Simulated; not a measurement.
CH2BOZn (SMILES O=B[CH2][Zn]) (doublet)

Input file:

```
crystal:
  periodic: [false, false, false]
  atoms:
    - {symbol: C, position_ang: [0.466606, 0.378265, -0.033222]}
    - {symbol: B, position_ang: [0.947651, -0.815982, -0.824534]}
    - {symbol: O, position_ang: [1.259072, -1.796481, -1.463734]}
    - {symbol: Zn, position_ang: [-1.562947, 0.259184, 0.148675]}
    - {symbol: H, position_ang: [0.679314, 1.332588, -0.539646]}
    - {symbol: H, position_ang: [0.871415, 0.396005, 0.990623]}
basis:
  gaussian: {orbitals: def2-TZVPD}
magnetization: {spin_polarized: true, initial_magnetization: 1}
output: {forces: true, orbitals: {seedname: orbitals}}
hamiltonian: {xc: {name: PBE0}}
```

Run with:

```sh
dft run input.yaml --threads 2 --pin off --max-ram 4350MiB --events-out events.jsonl --progress --plain --runs-dir runs
```

Geometry: PBE0-D3(BJ)/def2-SVP.

The calculation used isolated molecule in a Gaussian basis; Kohn-Sham density functional theory, functional PBE0.

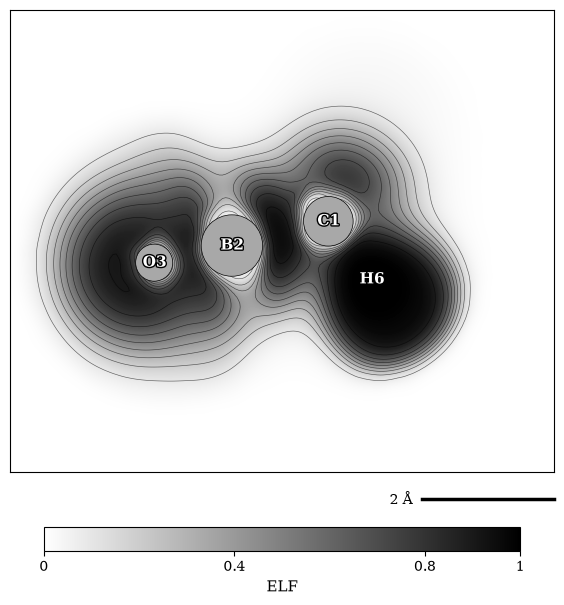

Figure 1. ELF on the plane of atoms B2, C1 and H6. Grey discs cover the atomic cores.

### Interpret the plot.

The plane passes through C, B, O and H nuclei. B–O (1.21 Å): the ELF peaks at about 0.85 between the atoms: a short, strongly polar bond. C–B (1.51 Å): the ELF peaks at about 0.95 between the atoms: a covalent bond. C–H (1.10 Å): the ELF climbs to about 1 towards the hydrogen, as it does in any bond to H; an ordinary covalent bond to hydrogen. The ELF also peaks beside O3, away from the bonds: non-bonding electrons, paired or unpaired.

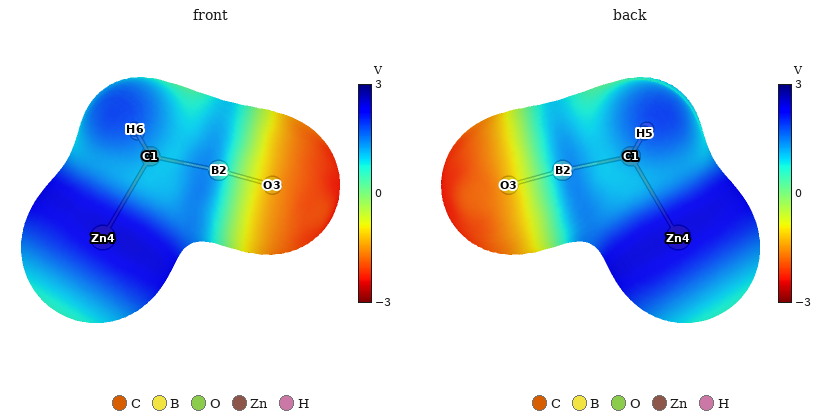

Figure 2. The molecular electrostatic potential painted on the density surface at 0.004 e/bohr³, seen from the front and from behind; red is negative and blue positive.

### Where is the surface potential most negative and most positive?

The most negative region (about −2.3 V, or −53 kcal/mol for a unit charge) lies over O3, the most positive (about +2.5 V, or +58 kcal/mol for a unit charge) over Zn4. O3 is a likely acceptor of a hydrogen bond.

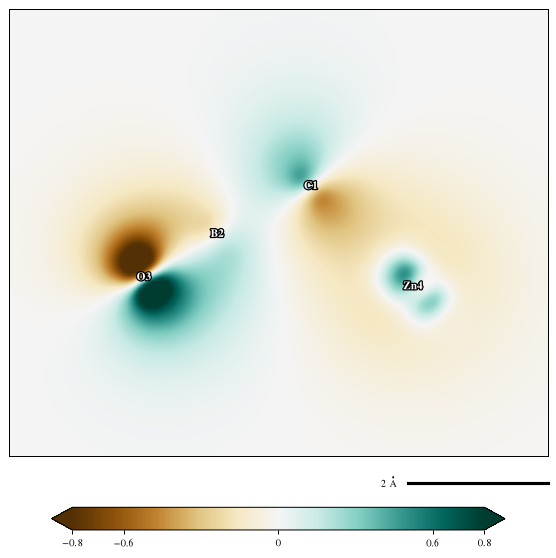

Figure 3. The HOMO−1 (α) on the plane of atoms B2, C1 and Zn4 (values in Å⁻³ᐟ²; the overall sign is arbitrary).

### Describe this orbital and give its energy.

It lies mainly on O3 (about 45 %), Zn4 (about 25 %), C1 (about 15 %) and B2 (about 10 %). Its energy is −8.96 eV.

Cost: the run behind this (6 atoms in its input) took 6.6 s (wall time) on 2 threads of Arm Neoverse V2. The host was shared, and the program was a development build.
